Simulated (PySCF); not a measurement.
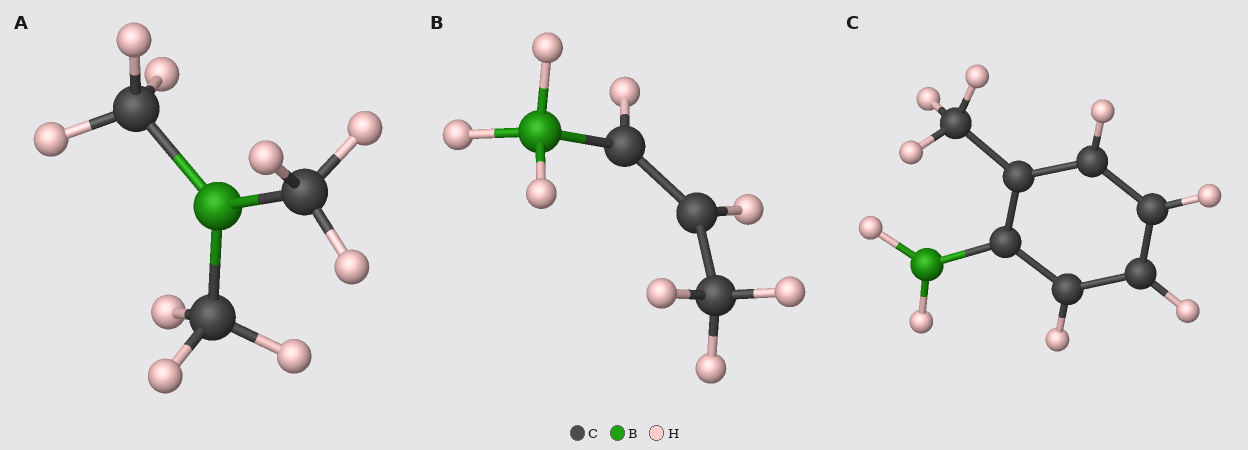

Simulated data, not a measurement (program: PySCF).

Match each picture to its SMILES.
(1) Bc1ccccc1C
(2) [BH3-]/C=C\C
(3) CB(C)C

Answer. A is (3), B is (2), C is (1).

Timing: 3 timed runs behind this (inputs of 12 to 17 atoms) took 9.5 to 57 s of wall time each, on one thread (processor not recorded).
